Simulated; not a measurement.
**Geometry relaxation of CH₈OSeSi (part 1 of 2)**

The run: geometry relaxation of CH₈OSeSi. Method and program: RKS PBE0/def2-SVP.

The input holds or restrains some coordinates. It belongs to a series of runs on one base structure; here: pulled along the bonds that form and break, towards end B. Figures and captions count atoms from 1; the log counts them from 0 in places.

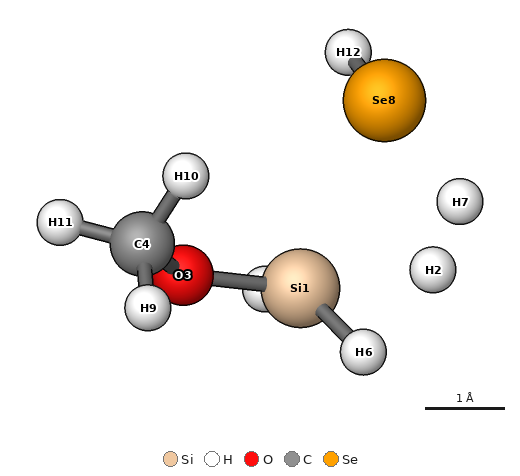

Fig. 1: The input geometry (ball-and-stick view, seen at a tilt; atoms are numbered from 1 in the order of the input).

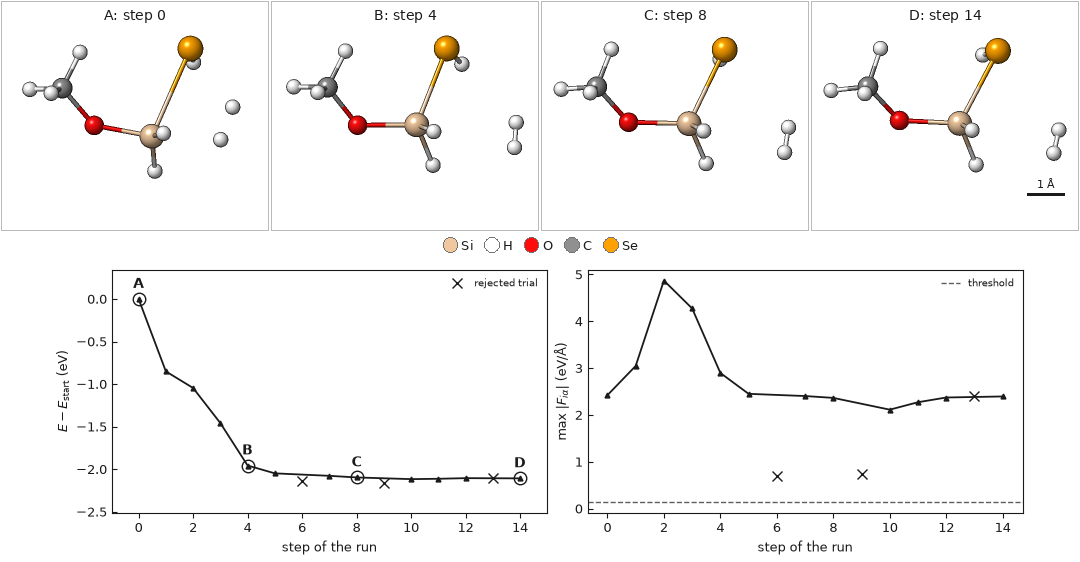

Fig. 2: Frames of the restrained relaxation (ball-and-stick view, seen at a tilt) above the curves, on which the letters mark them (the first geometry is step 0 here and step 1 in the log).

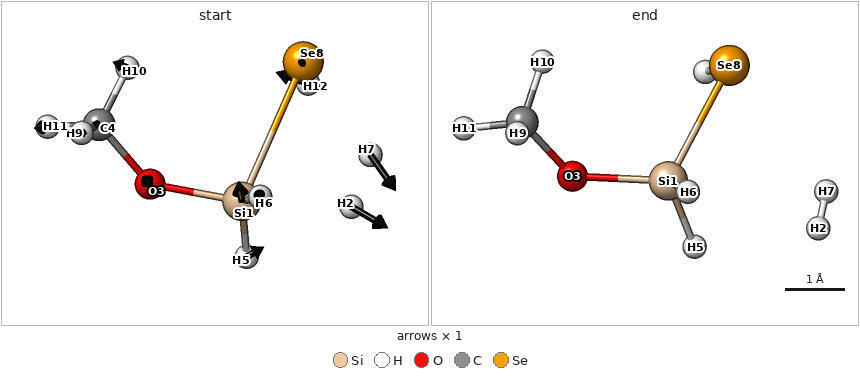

Fig. 3: Before (left) and after (right) the restrained relaxation, at one scale (ball-and-stick view, seen at a tilt). The black arrows give the displacements, at true length. The largest move after the best rigid fit is that of H7, 0.82 Å. By element the largest moves are H 0.82 Å, Si 0.41 Å, O 0.29 Å, C 0.12 Å, Se 0.12 Å. Distances before and after: Si1–Se8 2.699 → 2.305 Å, H2–H7 0.975 → 0.704 Å, Si1–O3 1.613 → 1.658 Å, Se8–H12 1.429 → 1.472 Å. New bonds form: H2–H7 (0.98 → 0.70 Å). Among the angles that change: H5–Si1–H6 139.2° → 113.2°, O3–Si1–Se8 100.5° → 111.8°, O3–Si1–H5 94.1° → 104.7°. The energy falls by 2.107 eV in 14 geometry steps. Largest force component: 2.4 eV/Å at the start, 2.4 eV/Å at the end. The line search rejected the trial steps at points 6, 9, 13 (counted from 0) and went back. (Atoms are counted from 1 in the order of the input.)

The input and output of the run follow.

### The input
```yaml
crystal:
  periodic: [false, false, false]
  atoms:
    - { symbol: Si, position_ang: [0.2504, -0.1211, 0.9638] }
    - { symbol: H, position_ang: [2.0596, 0.0255, 1.4516] }
    - { symbol: O, position_ang: [-1.1608, -0.4408, 0.2504] }
    - { symbol: C, position_ang: [-1.9288, 0.1978, -0.7316] }
    - { symbol: H, position_ang: [0.4229, -1.4706, 1.4596] }
    - { symbol: H, position_ang: [0.2431, 1.2433, 1.4671] }
    - { symbol: H, position_ang: [2.5709, 0.2005, 0.6399] }
    - { symbol: Se, position_ang: [1.8008, 0.3378, -1.1977] }
    - { symbol: H, position_ang: [-2.4738, 1.0439, -0.308] }
    - { symbol: H, position_ang: [-1.2819, 0.558, -1.536] }
    - { symbol: H, position_ang: [-2.6359, -0.5281, -1.1339] }
    - { symbol: H, position_ang: [2.1334, -1.0463, -1.3252] }
basis:
  gaussian: { orbitals: def2-SVP }
hamiltonian:
  xc: pbe0
relax:
  f_tol: 0.15
  max_steps: 25
  restrain:
    - { distance: [0, 7], at: 2.31, k: 30.0 }
    - { distance: [6, 1], at: 0.62, k: 30.0 }
    - { distance: [0, 1], at: 2.72, k: 30.0 }
    - { distance: [6, 7], at: 2.81, k: 30.0 }
```

Launch command:
```bash
dft run input.yaml --threads 2 --pin off --max-ram 3072MiB --backend cpu --events-out ev --progress --plain --runs-dir out
```

### What the program printed
```
The last accepted step is kept in [file] (removed where the run ends without a failure and the disk answers)
Engine: dft, x86_64-unknown-linux-gnu
Functional definition: PBE0
  parameter a = 0.25
  parameter kappa = 0.804
  parameter beta = 0.06672455060314922
  exchange = (1 - a)*pbe_x(kappa = kappa, mu = beta*pi^2/3) + a*exact_x
  correlation = pbe_c(beta = beta)
1248 factors; integrals over basis functions are off by at most 4.8e-4 eV
mean field evaluation 1: about -76408.7544 eV, gradient 4.2e1 eV
mean field evaluation 2: about -76402.1044 eV, gradient 7.2e1 eV
mean field evaluation 4: about -76412.4015 eV, gradient 3.3e0 eV
mean field evaluation 8: about -76412.4387 eV, gradient 4.4e-2 eV
mean field evaluation 16: about -76412.4387 eV, gradient 4.9e-5 eV
mean field -76412.43868363 eV, -2808.1053274121 hartree, gradient 4.9e-5 eV, S^2 0.000000; 0 other end points of the search recorded, 0 dependent functions left out
the calculation of the forces begins
reference -76412.43871122 eV, -2808.1053284260 hartree; 35, 35 occupied and 83, 83 virtual orbitals, 1248 factors
relax step   1: F+E_penalty+E_count = -76412.43868363 eV  Δ(F+E_penalty+E_count) = +0.000e0 eV  max|allowed force component| = 2.423e0 eV/Å  E_restraint = 24.67187075 eV  max|allowed force component, restraints' pulls added| = 3.314e1 eV/Å  Δτ_max = 0.0000 Å  (25 SCF iters, accepted)
  distance Si 0 - Se 7 = 2.6993 Å
  distance H 6 - H 1 = 0.9751 Å
  distance Si 0 - H 1 = 1.8795 Å
  distance H 6 - Se 7 = 1.9972 Å
these checks for a lower state are left out or cut short: starts, cluster_reference, orbital_swaps, neighbouring_geometries, increment
1248 factors; integrals over basis functions are off by at most 5.0e-4 eV
mean field -76413.28894035 eV, -2808.1365737703 hartree, gradient 7.3e-5 eV, S^2 0.000000; 0 other end points of the search recorded, 0 dependent functions left out
[... from here on the field's lines of each further geometry are left out, up to the last ...]
relax step   2: F+E_penalty+E_count = -76413.28894035 eV  Δ(F+E_penalty+E_count) = -8.503e-1 eV  max|allowed force component| = 3.048e0 eV/Å  E_restraint = 10.68252000 eV  max|allowed force component, restraints' pulls added| = 1.854e1 eV/Å  Δτ_max = 0.1947 Å  (30 SCF iters, accepted)
relax step   3: F+E_penalty+E_count = -76413.48404189 eV  Δ(F+E_penalty+E_count) = -1.951e-1 eV  max|allowed force component| = 4.870e0 eV/Å  E_restraint = 2.55926927 eV  max|allowed force component, restraints' pulls added| = 7.015e0 eV/Å  Δτ_max = 0.1949 Å  (28 SCF iters, accepted)
relax step   4: F+E_penalty+E_count = -76413.89622431 eV  Δ(F+E_penalty+E_count) = -4.122e-1 eV  max|allowed force component| = 4.275e0 eV/Å  E_restraint = 0.18148428 eV  max|allowed force component, restraints' pulls added| = 3.776e0 eV/Å  Δτ_max = 0.1968 Å  (28 SCF iters, accepted)
relax step   5: F+E_penalty+E_count = -76414.39467647 eV  Δ(F+E_penalty+E_count) = -4.985e-1 eV  max|allowed force component| = 2.898e0 eV/Å  E_restraint = 0.08688701 eV  max|allowed force component, restraints' pulls added| = 1.593e0 eV/Å  Δτ_max = 0.1947 Å  (27 SCF iters, accepted)
relax step   6: F+E_penalty+E_count = -76414.48682794 eV  Δ(F+E_penalty+E_count) = -9.215e-2 eV  max|allowed force component| = 2.452e0 eV/Å  E_restraint = 0.10035083 eV  max|allowed force component, restraints' pulls added| = 3.547e-1 eV/Å  Δτ_max = 0.1999 Å  (28 SCF iters, accepted)
relax step   7: F+E_penalty+E_count = -76414.57398888 eV  Δ(F+E_penalty+E_count) = -8.716e-2 eV  max|allowed force component| = 7.013e-1 eV/Å  E_restraint = 0.40087051 eV  max|allowed force component, restraints' pulls added| = 5.203e0 eV/Å  Δτ_max = 0.1829 Å  (28 SCF iters, rejected (line search))
relax step   8: F+E_penalty+E_count = -76414.51591668 eV  Δ(F+E_penalty+E_count) = -2.909e-2 eV  max|allowed force component| = 2.405e0 eV/Å  E_restraint = 0.10674158 eV  max|allowed force component, restraints' pulls added| = 2.523e-1 eV/Å  Δτ_max = 0.0914 Å  (28 SCF iters, accepted)
relax step   9: F+E_penalty+E_count = -76414.53481600 eV  Δ(F+E_penalty+E_count) = -1.890e-2 eV  max|allowed force component| = 2.365e0 eV/Å  E_restraint = 0.10936713 eV  max|allowed force component, restraints' pulls added| = 1.313e-1 eV/Å  Δτ_max = 0.1000 Å  (27 SCF iters, accepted)
relax step  10: F+E_penalty+E_count = -76414.60301674 eV  Δ(F+E_penalty+E_count) = -6.820e-2 eV  max|allowed force component| = 7.415e-1 eV/Å  E_restraint = 0.23599209 eV  max|allowed force component, restraints' pulls added| = 2.858e0 eV/Å  Δτ_max = 0.1462 Å  (27 SCF iters, rejected (line search))
relax step  11: F+E_penalty+E_count = -76414.55471518 eV  Δ(F+E_penalty+E_count) = -1.990e-2 eV  max|allowed force component| = 2.114e0 eV/Å  E_restraint = 0.12455826 eV  max|allowed force component, restraints' pulls added| = 5.096e-1 eV/Å  Δτ_max = 0.0715 Å  (25 SCF iters, accepted)
relax step  12: F+E_penalty+E_count = -76414.55058910 eV  Δ(F+E_penalty+E_count) = +4.126e-3 eV  max|allowed force component| = 2.273e0 eV/Å  E_restraint = 0.11454575 eV  max|allowed force component, restraints' pulls added| = 2.343e-1 eV/Å  Δτ_max = 0.0750 Å  (25 SCF iters, accepted)
relax step  13: F+E_penalty+E_count = -76414.54321478 eV  Δ(F+E_penalty+E_count) = +7.374e-3 eV  max|allowed force component| = 2.374e0 eV/Å  E_restraint = 0.10664981 eV  max|allowed force component, restraints' pulls added| = 1.884e-1 eV/Å  Δτ_max = 0.0948 Å  (28 SCF iters, accepted)
relax step  14: F+E_penalty+E_count = -76414.53860657 eV  Δ(F+E_penalty+E_count) = +4.608e-3 eV  max|allowed force component| = 2.397e0 eV/Å  E_restraint = 0.10637206 eV  max|allowed force component, restraints' pulls added| = 1.427e-1 eV/Å  Δτ_max = 0.0745 Å  (25 SCF iters, rejected (line search))
the calculation of the forces begins
reference -76414.54579574 eV, -2808.1827623539 hartree; 35, 35 occupied and 83, 83 virtual orbitals, 1248 factors
relax step  15: F+E_penalty+E_count = -76414.54576848 eV  Δ(F+E_penalty+E_count) = -2.554e-3 eV  max|allowed force component| = 2.396e0 eV/Å  E_restraint = 0.10620929 eV  max|allowed force component, restraints' pulls added| = 2.643e-2 eV/Å  Δτ_max = 0.0363 Å  (25 SCF iters, accepted)
  distance Si 0 - Se 7 = 2.3049 Å
  distance H 6 - H 1 = 0.7035 Å
  distance Si 0 - H 1 = 2.7268 Å
  distance H 6 - Se 7 = 2.8154 Å
1248 factors; integrals over basis functions are off by at most 4.5e-4 eV
mean field -76414.54576848 eV, -2808.1827613521 hartree, gradient 7.2e-5 eV, S^2 0.000000; 1 other end points of the search recorded, 0 dependent functions left out
the calculation of the forces begins
reference -76414.54579574 eV, -2808.1827623539 hartree; 35, 35 occupied and 83, 83 virtual orbitals, 1248 factors
Total energy: -76414.54579574 eV, -2808.1827623539 hartree
Atom 0 at     0.298239    -0.184641     0.556786 Å, force    -0.092060    -0.032431    -0.215522 eV/Å
Atom 1 at     2.543653     0.266751     2.036575 Å, force    -0.872436    -0.020188     2.396217 eV/Å
Atom 2 at    -1.215176    -0.606240     0.025645 Å, force     0.015444     0.008056    -0.005250 eV/Å
Atom 3 at    -2.035087     0.190911    -0.786164 Å, force    -0.004408    -0.003758    -0.008724 eV/Å
Atom 4 at     0.743966    -1.338856     1.374306 Å, force     0.002682     0.009278    -0.002896 eV/Å
Atom 5 at     0.270708     1.099448     1.316872 Å, force     0.003029    -0.000879    -0.001327 eV/Å
Atom 6 at     2.835383     0.282097     1.396553 Å, force     1.112716     0.059079    -2.138149 eV/Å
Atom 7 at     1.737141     0.230465    -1.195254 Å, force    -0.155342    -0.025131    -0.025900 eV/Å
Atom 8 at    -2.387017     1.091705    -0.251063 Å, force    -0.002598     0.005087    -0.004011 eV/Å
Atom 9 at    -1.510459     0.517383    -1.702345 Å, force    -0.013617    -0.005396     0.002650 eV/Å
Atom 10 at    -2.917060    -0.397637    -1.081244 Å, force     0.007232     0.007414     0.003321 eV/Å
Atom 11 at     1.635610    -1.151485    -1.690666 Å, force    -0.000643    -0.001131    -0.000409 eV/Å
Dipole moment:    -0.150087     0.031192    -0.024998 e Å
```

### Trajectory as extended XYZ (Å, eV, eV/Å), 15 frames, from step=1 to step=15
```
12
Properties=species:S:1:pos:R:3:forces:R:3 step=1 energy=-76412.43868
Si    0.2504   -0.1211    0.9638    1.5289   0.2071  -2.4233
H     2.0596    0.0255    1.4516    1.7855   0.3042  -0.5364
O    -1.1608   -0.4408    0.2504   -1.5500  -0.2347  -0.5786
C    -1.9288    0.1978   -0.7316    0.4648  -0.1781   0.5214
H     0.4229   -1.4706    1.4596    0.5486  -0.3722   0.7961
H     0.2431    1.2433    1.4671    0.1408   0.4570   0.6146
H     2.5709    0.2005    0.6399   -1.7254  -0.3748   1.8363
Se    1.8008    0.3378   -1.1977   -0.9818   0.8957   0.3096
H    -2.4738    1.0439   -0.3080   -0.2761   0.3184   0.0648
H    -1.2819    0.5580   -1.5360    0.1686   0.1295  -0.3633
H    -2.6359   -0.5281   -1.1339   -0.2819  -0.1276  -0.1711
H     2.1334   -1.0463   -1.3252    0.1781  -1.0245  -0.0701
12
Properties=species:S:1:pos:R:3:forces:R:3 step=2 energy=-76413.28894
Si    0.2004   -0.1151    0.8534    3.0480   0.2413  -1.3467
H     2.2521    0.0455    1.4728    0.3386  -0.1750   1.4596
O    -1.1999   -0.4502    0.2332   -2.5130  -0.7725  -0.5401
C    -1.9353    0.1988   -0.7356   -0.2089   0.0802  -0.2047
H     0.4251   -1.4638    1.4601    0.6385   0.5771   0.4070
H     0.2419    1.2412    1.4668    0.2109  -0.2034   0.3736
H     2.6039    0.1821    0.8223    0.2562   0.1250  -0.1678
Se    1.6770    0.3347   -1.2638   -1.1921   0.0674   0.5724
H    -2.4766    1.0469   -0.3078   -0.2926   0.2900   0.0238
H    -1.2809    0.5585   -1.5386    0.0845   0.0771  -0.2825
H    -2.6401   -0.5286   -1.1368   -0.3960  -0.0133  -0.3100
H     2.1324   -1.0500   -1.3260    0.0260  -0.2939   0.0153
```

Cost: the PBE0/def2-SVP relaxation behind this (12 atoms in its input) took 21 s (wall time) on 2 threads of AMD EPYC 9R45 (Zen 5), with a peak memory of 0.31 GiB. The host was shared, so the time is rough. The program was a development build.
